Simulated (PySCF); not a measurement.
**C₅H₈O₃: density, localisation and related maps**

Input file:

```
{"job": {"kind": "nmr", "xc": "revPBE", "basis": "pcSseg-1", "pop": false}, "charge": 0, "multiplicity": 1}
C      2.980710    -0.433146     0.342308
O      1.577996    -0.356889     0.563880
C      0.911912     0.686219     0.043689
O      1.423562     1.540654    -0.632718
C     -0.529982     0.622385     0.411680
C     -1.447471    -0.036872    -0.294410
C     -2.897908    -0.093454     0.064749
O     -1.174694    -0.733548    -1.425372
H      3.286828     0.334617    -0.371231
H      3.205266    -1.426207    -0.045685
H      3.493374    -0.282180     1.292820
H     -0.804125     1.172888     1.295035
H     -3.202386    -1.132516     0.173107
H     -3.487254     0.342033    -0.739917
H     -3.091047     0.441921     0.987633
H     -0.244780    -0.645904    -1.665570
```

Run with:

```sh
OMP_NUM_THREADS=1 python ens_run.py task.json out
```

Geometry: GFN2-xTB; a saddle point, not a minimum.

Method: revPBE/pcSseg-1, SCF density, gas phase, non-relativistic (PySCF).

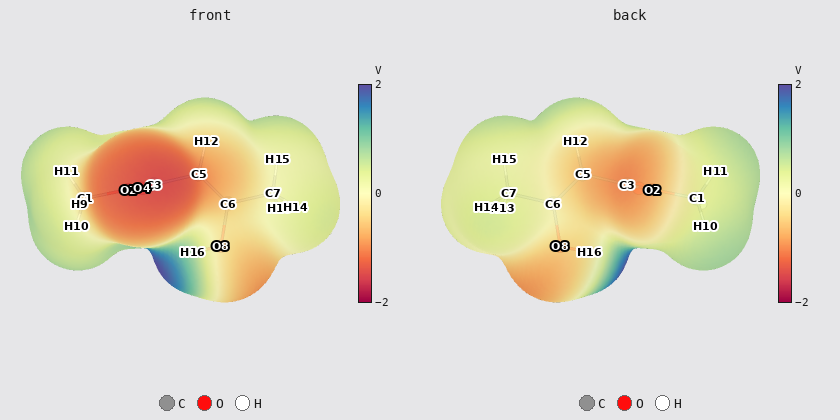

Figure 1. The molecular electrostatic potential painted on the density surface at 0.001 e/bohr³, seen from the front and from behind; the colour scale runs from red (negative) to blue (positive).

**Describe the electrostatic potential map.**

The most negative region (about −1.5 V) lies over O4, the most positive (about +1.9 V) over H16. O4 is a likely acceptor of a hydrogen bond.

**What dipole moment does the calculation give?**

Its dipole moment is 1.71 D.

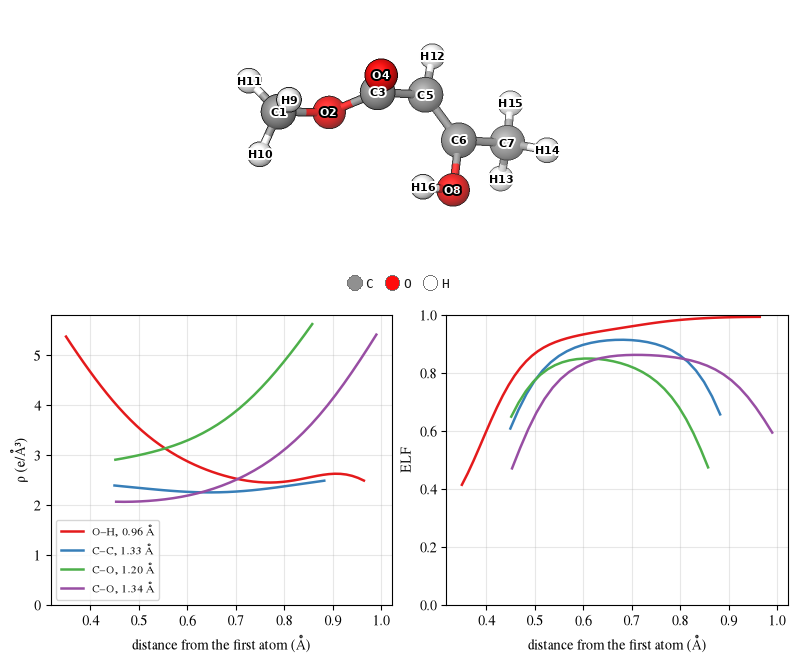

Figure 2. Total electron density and electron localisation function along straight lines between neighbouring atoms. The curves leave out the atomic cores. The structure is drawn too.

**What can be read from the curves?**

O–H (0.96 Å): ρ at the midpoint is about 3.7 e/Å³; the ELF climbs to about 1 towards the hydrogen, as it does in any bond to H (an ordinary covalent bond to hydrogen).
C–C (1.33 Å): ρ is about 2.3 e/Å³ halfway; the ELF peaks at about 0.90 between the atoms (a multiple bond).
C–O (1.20 Å): ρ at the midpoint is about 3.3 e/Å³; the ELF peaks at about 0.85 between the atoms; a multiple bond.
C–O (1.34 Å): the density is about 2.4 e/Å³ at the midpoint, with its minimum of 2.1 e/Å³ about 0.5 Å from C; the ELF peaks at about 0.85 between the atoms, as expected for a polar covalent bond.

The revPBE/pcSseg-1 NMR shielding run behind this (16 atoms in its input) needed 35 s of wall time on one thread of Intel Xeon Platinum 8488C, with a peak memory of 0.64 GiB. The host was shared with other jobs.
